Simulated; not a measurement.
Run report: Zn3S2O, single-point calculation

Zn3S2O (6 atoms in the cell), computed with DFT PBE, scalar-relativistic, plane waves, PAW, no spin polarisation.

The structure was made by a generator, so it may or may not be a known phase.

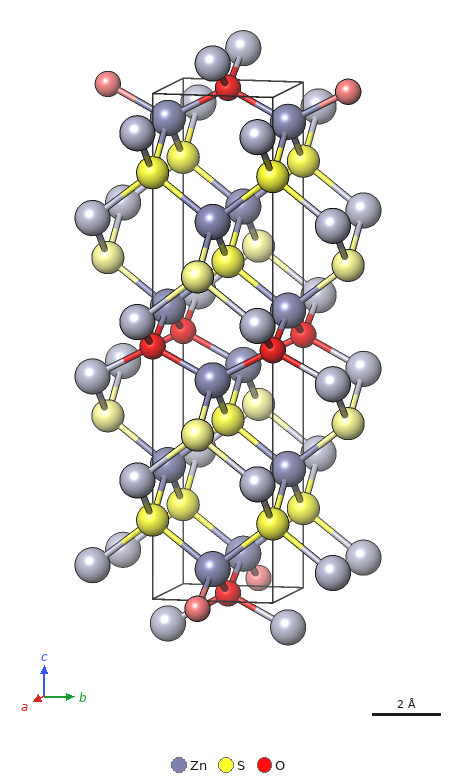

Fig. 1: The structure (ball-and-stick view of the cell 2 times as large as that of the calculation, set on its symmetry axes, seen slightly off an axis; neighbours outside the cell are drawn fainter). An atom can appear more than once, as a periodic image.

Key numbers

- outcome: converged
- space group (tolerance 0.01 Å): I-4m2 (119)
- electrons treated: 54
- free energy: −12331.8479 eV
- Fermi energy: 6.658 eV
- gap on the k-point mesh: 1.11 eV
- hardware: 1 thread of Intel Xeon @ 2.50GHz (Skylake/Cascade Lake), 189 GiB of memory available, shared host
- wall time: 66 s
- peak memory: 0.52 GiB

The input
```yaml
crystal:
  lattice:
    - [-1.8437089839, 1.8437089839, 7.5798091874]
    - [1.8437089839, -1.8437089839, 7.5798091874]
    - [1.8437089839, 1.8437089839, -7.5798091874]
  atoms:
    - { symbol: Zn, position: [0.5633088638, 0.0633088638, 0.5] }
    - { symbol: Zn, position: [0.25, 0.75, 0.5] }
    - { symbol: Zn, position: [0.9366911362, 0.4366911362, 0.5] }
    - { symbol: S, position: [0.8435020689, 0.8435020689, 0.0] }
    - { symbol: S, position: [0.1564979311, 0.1564979311, 0.0] }
    - { symbol: O, position: [0.5, 0.5, 0.0] }
basis:
  ecutwfc: 420
kpoints:
  mp_grid: { grid: [10, 10, 10] }
hamiltonian:
  xc: pbe
scf:
  occupations: { method: gaussian, width: 0.02 }
output:
  forces: false
  stress: false
  eigenvalues: true
  eigenstates:
    kpoints:
      - [0.0, 0.0, 0.0]
      - [-0.005868708, 0.005868708, 0.005868708]
      - [0.005868708, -0.005868708, -0.005868708]
      - [0.005868708, -0.005868708, 0.005868708]
      - [-0.005868708, 0.005868708, -0.005868708]
      - [0.024127282, 0.024127282, -0.024127282]
      - [-0.024127282, -0.024127282, 0.024127282]
      - [0.0, 0.0, 0.008299606]
      - [0.0, 0.0, -0.008299606]
      - [0.012910762, 0.021210368, -0.012910762]
      - [-0.012910762, -0.021210368, 0.012910762]
      - [0.021210368, 0.012910762, -0.012910762]
      - [-0.021210368, -0.012910762, 0.012910762]
      - [0.013929893, 0.013929893, -0.007153293]
      - [-0.013929893, -0.013929893, 0.007153293]
      - [0.0, 0.0, 0.0]
      - [-0.005868708, 0.005868708, 0.005868708]
      - [0.005868708, -0.005868708, -0.005868708]
      - [0.005868708, -0.005868708, 0.005868708]
      - [-0.005868708, 0.005868708, -0.005868708]
      - [0.024127282, 0.024127282, -0.024127282]
      - [-0.024127282, -0.024127282, 0.024127282]
      - [0.0, 0.0, 0.008299606]
      - [0.0, 0.0, -0.008299606]
      - [0.012910762, 0.021210368, -0.012910762]
      - [-0.012910762, -0.021210368, 0.012910762]
      - [0.021210368, 0.012910762, -0.012910762]
      - [-0.021210368, -0.012910762, 0.012910762]
      - [0.013929893, 0.013929893, -0.007153293]
      - [-0.013929893, -0.013929893, 0.007153293]
    e_range: [-2.61188, 2.61188]
checkpoint:
  read: start.run
  write: ck
  compress: false
  write_wavefunctions: false
  write_every: 100000
```

Launched with:
```bash
dft run input.yaml --threads 1 --pin off --max-ram 2560MiB --backend cpu --events-out ev --progress --plain --runs-dir out
```

Output
```
Warning: checkpoint.read: basis.xc_grid differs: saved 2, current 1 (points along each axis for each point of the dense box; where the key is left out runs that use forces, runs that use the stress, dielectric runs by a finite field, finite-displacement phonons, runs of phonons.displacement_patterns under a GGA or a meta-GGA, phonons by method: dfpt, dielectric runs by the response, runs on support functions, runs on PAW files under a meta-GGA or a hybrid on one, runs at kind: all_electron or under a hybrid on a GGA, runs under a text's formulas of a gradient, and runs on PAW files that evaluate rPW86 or Becke's exchange or LYP's correlation can take a finer level, which can go by the root key accuracy; a number is taken as typed: the saved number, typed, holds this deck to the state's level, where the deck is accepted there); the SCF iterates at this deck's level from the saved density; a trajectory continued from that state goes on on another energy surface; basis.xc_grid: 2, typed and accepted, keeps it on the saved one
Warning: checkpoint.read: basis.fft_grid_basis: the saved state records [[1, -1, 0], [0, 1, 0], [1, 0, 1]]; without it this run's FFT boxes would lie on [[1, 0, 1], [0, 1, 1], [0, 0, 1]]; this run lays them on the saved basis, on which the saved density and orbitals are stored
Engine: dft, x86_64-unknown-linux-gnu
Pseudopotentials: kind: paw
Pseudopotential: Zn, paw, valence charge 12, recommended cutoff 420 eV (normal), Zn.paw
Pseudopotential: S, paw, valence charge 6, recommended cutoff 420 eV (normal), S.paw
Pseudopotential: O, paw, valence charge 6, recommended cutoff 420 eV (normal), O.paw
Functional definition: PBE
  parameter kappa = 0.804
  parameter beta = 0.06672455060314922
  exchange = pbe_x(kappa = kappa, mu = beta*pi^2/3)
  correlation = pbe_c(beta = beta)
Crystal: 6 atoms, lattice volume = 103.063 Å³
Basis set: ecut = 420 eV, 1997 PW (Γ), FFT grids on a1−a2, a2, a1+a3
Bands: 33, of which v1, the nominal top of the filled ones, is band 27 counted from 1 (26 counted from 0)
Symmetry: 8 space group operations
Space group: I-4m2 (ITA 119), of the structure as read, at distance tolerance 4.7e-5 Å
k-points: 102 of 1000 (time reversal used)
Non-local potential: Zn, projectors of the file, l = 0: 2, l = 1: 2, l = 2: 3, l = 3: 1
Non-local potential: S, projectors of the file, l = 0: 2, l = 1: 2, l = 2: 2
Non-local potential: O, projectors of the file, l = 0: 2, l = 1: 2, l = 2: 1
PAW form: soft (Blöchl's): semilocal exchange-correlation on the pseudo side does not see the compensation charge
PAW one-centre angular grid: Zn, 590 points (default); XC on 64 Gauss nodes
PAW one-centre angular grid: S, 110 points (default); XC on 64 Gauss nodes
PAW one-centre angular grid: O, 110 points (default); XC on 64 Gauss nodes
Initial density: read from a saved state, or passed on in memory by an earlier SCF of this step, an earlier step, the calling program or the single point that the run made first
Initial wavefunctions: pseudopotential atomic-orbital guess
Functional: x = pbe(κ = 0.804, μ = 0.2195149727645171), c = pbe(β = 0.06672455060314922)
iter 1 solved again at ethr=1.47e-7 eV; its pass at ethr=3.10e-3 eV (dr2=7.94e-5 eV) is discarded
SCF iter   1: F=—  HF=-12331.847873 eV  |F-HF|=—  |Δ(HF+E_count)|=         —  Δρ=3.45e-6  dr2=1.86e-8  ethr=1.47e-7  ⟨swp⟩=3.0  Hψ=23880  notcnv=0
eigensolver tolerance schedule: the retry pair's looser diagonalisation over-reported the residual by 4275.16 of it (diagonalisation noise at 0.25 of the residual, at the tolerance the schedule requests for it); recorded, not acted on — ethr = c·dr2/N_el stays at c = 1.0e-1
preconditioner: auto → Resta (q_TF=auto, 2.450 Å⁻¹)  ε∞=7.1  [insulator: Δε(μ)=1.112 eV  Ē_g=10.922 eV  σ=0.020 eV  W_gap=1.00  n_scr=24 (ndim 8)  ℏωp=26.9 eV  f_vac=0.025  D(μ)=0.00/eV (n_scr^D=0)  ε∞_Penn≈7.1]
SCF iter   2: F=-12331.847873 eV  HF=-12331.847873 eV  |F-HF|=9.40e-9  |Δ(HF+E_count)|=   4.08e-8  Δρ=2.27e-6  dr2=8.49e-9  ethr=3.44e-11  ⟨swp⟩=4.9  Hψ=11278  notcnv=0
SCF 1 converged in 2 iterations: F = -12331.847873 eV  dr2 = 8.49e-9
  greatest PAW one-centre occupation: 0.987 electrons in one spin orbital (limit 2), on the Zn atom at site 2 (counted from 0), in its partial waves of l = 2
NSCF: frozen V_eff on 30 k-points
SCF converged after 2 iterations
Free energy (F): -12331.847873 eV
Harris-Foulkes:  -12331.847873 eV  (|F-HF|=9.40e-9)
Internal energy: -12331.847873 eV  (E = F + TS)
E sigma→0 (E₀):  -12331.847873 eV
Fermi energy:    6.657677 eV
--- Per-component energies (eV) ---
  E_band       = 30.250005
  E_kinetic    = 780.395117
  E_local      = -6317.940865  (includes V_loc(G=0)·N_el)
  E_nonlocal   = 1952.474763
  E_hartree    = 2641.247795
  E_xc         = -678.136399
  E_vxc        = -423.141344  (∫ρ·V_xc dr)
  E_paw        = -6846.898517  (= ΣΔE_a)
  E_vpaw       = -1244.035394  (= ΣTr[D̂ρ^β])
  E_aug_tail   = 0.001242  (compensation charges beyond the density's cutoff)
  E_ewald      = -3862.991010
  E_smearing   = -0.000000  (= −TS)
  E_closure    = -0.000000  (closes the sum)
  Σ components = -12331.847873   (vs F -12331.847873, Δ=0.00e0)
--- Band table (eV; the first three rows and the last of 102) ---
  k-point 0: bands = ["-11.1494", "-6.7711", "-6.1813", "-0.3003", "-0.2080", "-0.0951", "-0.0951", "0.0906", "0.1150", "0.1150", "0.3247", "0.3379", "0.3379", "0.3443", "0.4730", "0.6449", "0.7836", "0.7880", "2.3526", "3.3718", "3.7534", "3.7534", "4.7944", "4.7944", "5.9152", "6.1016", "6.1016", "7.2135", "10.6521", "10.7834", "11.1480", "11.3459", "13.6416"]
  k-point 1: bands = ["-11.1227", "-6.6849", "-6.1332", "-0.2327", "-0.1737", "-0.0977", "-0.0753", "0.0824", "0.1164", "0.1662", "0.2432", "0.3305", "0.3507", "0.3945", "0.5153", "0.6590", "0.7771", "0.7867", "2.1444", "3.0753", "3.6082", "3.9126", "4.4937", "4.8043", "5.3077", "5.7138", "5.8589", "8.0238", "11.2550", "11.2909", "11.5847", "11.6461", "13.1401"]
  k-point 2: bands = ["-11.0542", "-6.4465", "-6.0087", "-0.1933", "-0.0823", "-0.0230", "0.0059", "0.0565", "0.1436", "0.1794", "0.3146", "0.3194", "0.4245", "0.4306", "0.5910", "0.6609", "0.7527", "0.8098", "1.7564", "2.5151", "3.2167", "3.6626", "4.1189", "4.5307", "4.7527", "5.2092", "5.3840", "9.1549", "11.4513", "11.9267", "12.0834", "12.5640", "12.8286"]
  k-point 101: bands = ["-11.1484", "-6.7794", "-6.1821", "-0.2914", "-0.1670", "-0.0679", "-0.0679", "0.0412", "0.0412", "0.0956", "0.3447", "0.3503", "0.3966", "0.3966", "0.5125", "0.6434", "0.7890", "0.9187", "1.8831", "3.5873", "3.5873", "3.8865", "4.8681", "5.2036", "5.2036", "5.8339", "5.8339", "8.8427", "10.0119", "10.3231", "10.9306", "11.9462", "13.4228"]
```

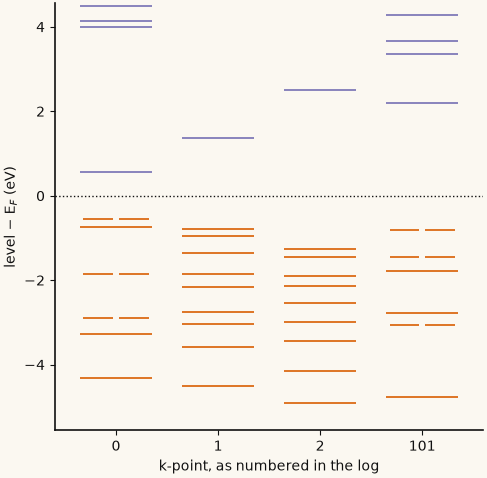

Fig. 2: Kohn–Sham levels near the Fermi level (dotted) at the few k-points that the log prints; levels within 0.02 eV of each other stand side by side. Among these points the highest filled and lowest empty levels are 1.11 eV apart, which is the gap on the mesh.
